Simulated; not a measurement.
# CH2AlClF (SMILES [CH2][Al]([F])[Cl]) (doublet): what the fields show

Input

```
crystal:
  periodic: [false, false, false]
  atoms:
    - {symbol: C, position_ang: [-0.960272, -0.238708, -2.748257]}
    - {symbol: Al, position_ang: [-0.312470, 0.897107, -1.362150]}
    - {symbol: Cl, position_ang: [0.659670, 2.703277, -1.763924]}
    - {symbol: F, position_ang: [-0.499828, 0.487170, 0.235230]}
    - {symbol: H, position_ang: [-0.856032, -0.005605, -3.815195]}
    - {symbol: H, position_ang: [-1.474361, -1.190102, -2.562508]}
basis:
  gaussian:
    orbitals: def2-TZVPD
magnetization:
  spin_polarized: true
  initial_magnetization: 1
output: {forces: true, orbitals: {seedname: orbitals}}
hamiltonian:
  xc: pbe0
```

Launched as:

```sh
dft run input.yaml --threads 1 --pin off --max-ram 2610MiB --events-out events.jsonl --progress --plain --runs-dir runs
```

Geometry: PBE0-D3(BJ)/def2-SVP.

Theory: isolated molecule in a Gaussian basis; Kohn-Sham density functional theory, functional PBE0.

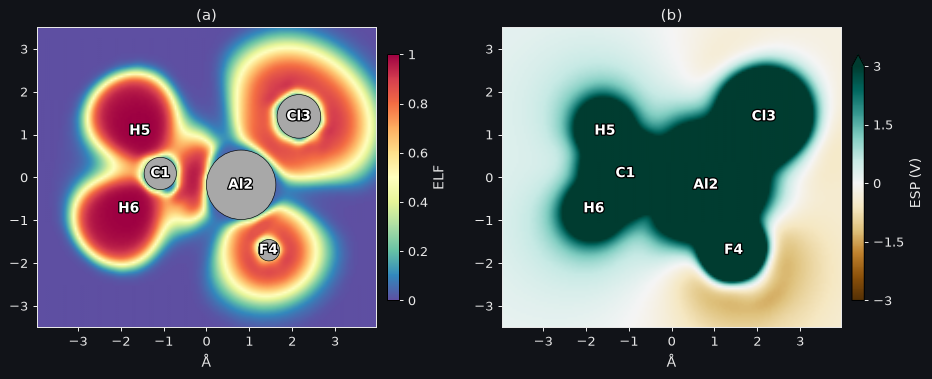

Figure 1. (a) electron localisation function; (b) electrostatic potential on the molecular plane. Grey discs cover the atomic cores in the ELF map.

> Read the bonding off the picture.

- Atoms in the plane: C, Al, Cl, F and H.
- Al–F (1.66 Å): the ELF peaks at about 0.85 in the valence shell of F, 0.6 Å from its nucleus, and is about 0.25 at the midpoint.
- C–Al (1.91 Å): the ELF peaks at about 0.95 between the atoms: a polar covalent bond.
- Al–Cl (2.09 Å): the ELF peaks at about 0.85 in the valence shell of Cl, 0.9 Å from its nucleus, and is about 0.80 at the midpoint.
- C–H (1.10 Å): the ELF climbs to about 1 towards the hydrogen, as it does in any bond to H: an ordinary covalent bond to hydrogen.
- The ELF also peaks beside F4 and Cl3, away from the bonds: non-bonding electrons, paired or unpaired.
- In this plane, outside the dense part of the molecule, the potential is most negative (−1.4 V) near F4.

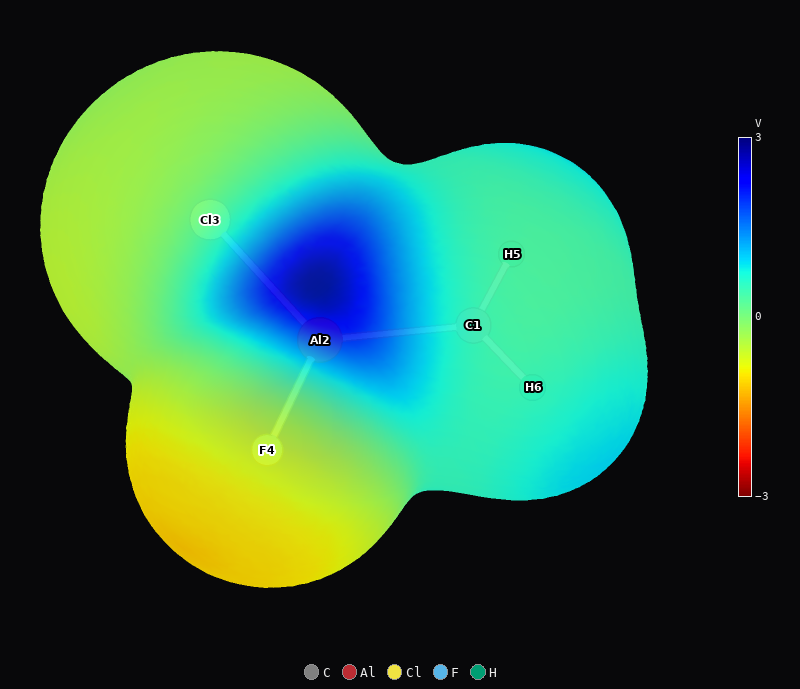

Figure 2. The molecular electrostatic potential painted on the density surface at 0.001 e/bohr³, seen at a tilt; red is negative and blue positive.

> Describe the electrostatic potential map.

The most negative region (about −1.2 V, or −28 kcal/mol for a unit charge) lies over F4, the most positive (about +2.7 V, or +62 kcal/mol for a unit charge) over Al2.

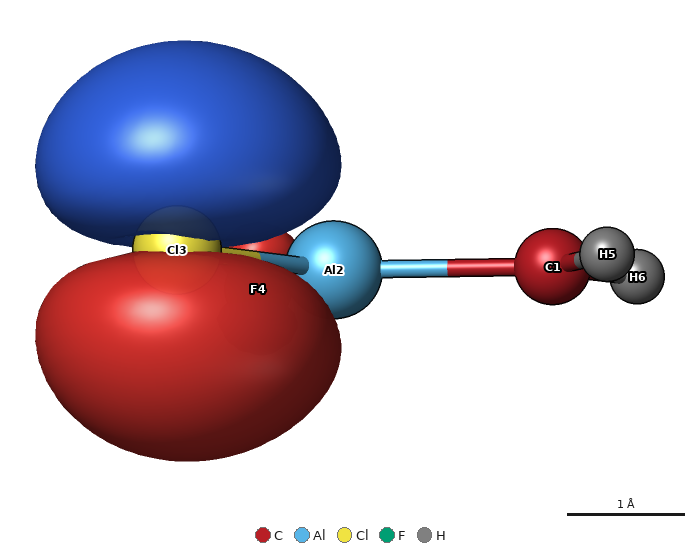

Figure 3. The HOMO−1 (β) at ±0.1 Å⁻³ᐟ² (blue and red are the two phases), seen from one side.

> Describe this orbital and give its energy.

By Hirshfeld shares it lies mainly on Cl3 (about 90 %); it changes sign across the molecular plane (π type). Its energy is −9.64 eV.

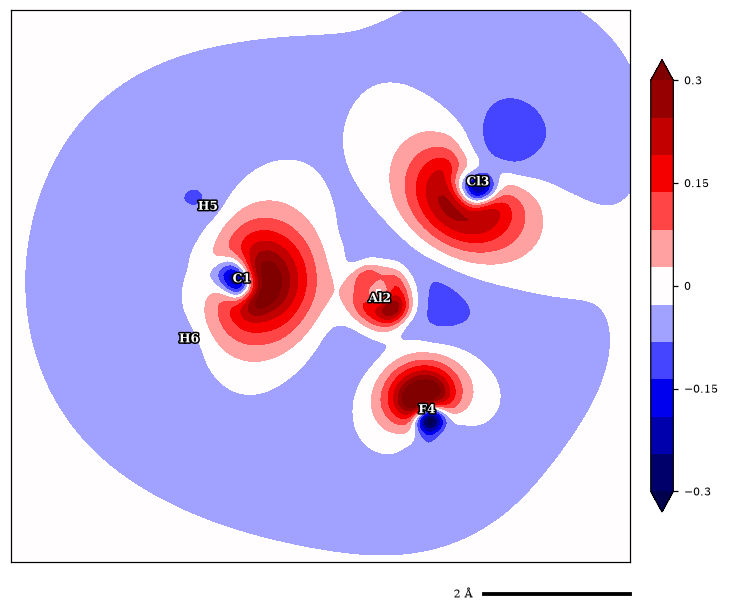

Figure 4. The LUMO (α) on the molecular plane (values in Å⁻³ᐟ²; the overall sign is arbitrary).

> Where does this orbital lie, and at what energy?

Its weight (Hirshfeld) is mainly on Al2 (about 60 %), Cl3 (about 15 %) and C1 (about 10 %); it is symmetric in the molecular plane (an in-plane orbital: σ, lone-pair or in-plane π type). Its energy is −0.96 eV.

Timing: the run behind this (6 atoms in its input) needed 13 s of wall time on one thread of Intel Xeon Platinum 8259CL (Skylake/Cascade Lake). The host was shared with other jobs. The program was a development build.
